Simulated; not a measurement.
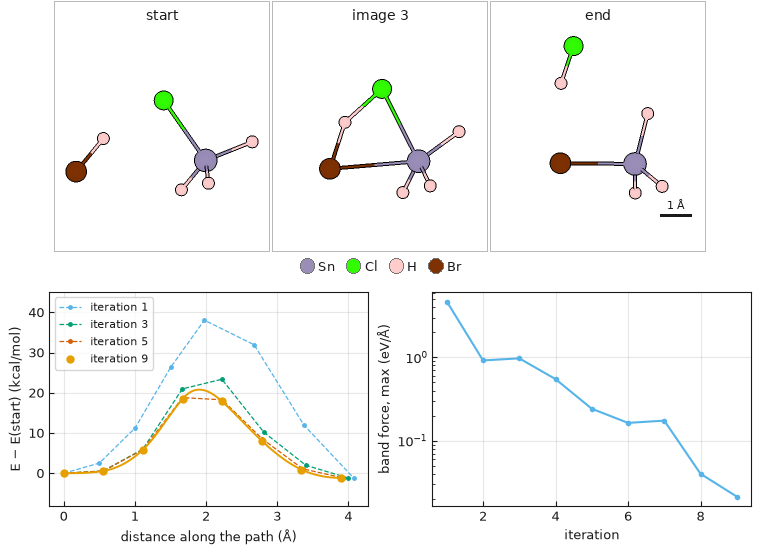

NEB run on SnH₄BrCl, made up at the start of SnH3Cl and HBr. Images are numbered from 0 (start) to 7 (end). The plot follows the band through its iterations. The picture is a ball-and-stick view, seen at a tilt.

Computed with RKS B3LYP/def2-SVP. Settings: 6 movable images; no climbing image; force threshold 0.03 eV/Å; iteration limit 60; starting path through a guess of the saddle point.

Q: Did the band converge, and can the barrier be trusted?

A: The run is converged, with reservations. The band converged in 9 iterations. The largest component of the band force went from 4.7 to 0.021 eV/Å. No image climbed, so unless symmetry puts the highest image on the saddle point, the true maximum along this path can be higher. The first iteration put the highest image at 38.1 kcal/mol. Forward barrier 18.5 kcal/mol, backward barrier 19.6 kcal/mol, with image 3 at the top; the reaction energy is −1.2 kcal/mol.

Limits of the set-up: the start holds two separate molecules, 2.4 Å apart at their closest, whose relative position is a soft coordinate and is computed without a dispersion correction.

Time and hardware: the B3LYP/def2-SVP path search behind this (7 atoms in its input) needed 2.4 min of wall time on 2 threads of Arm Neoverse V2, with a peak memory of 0.25 GiB. The host was shared, so the time is rough. The program was a development build.
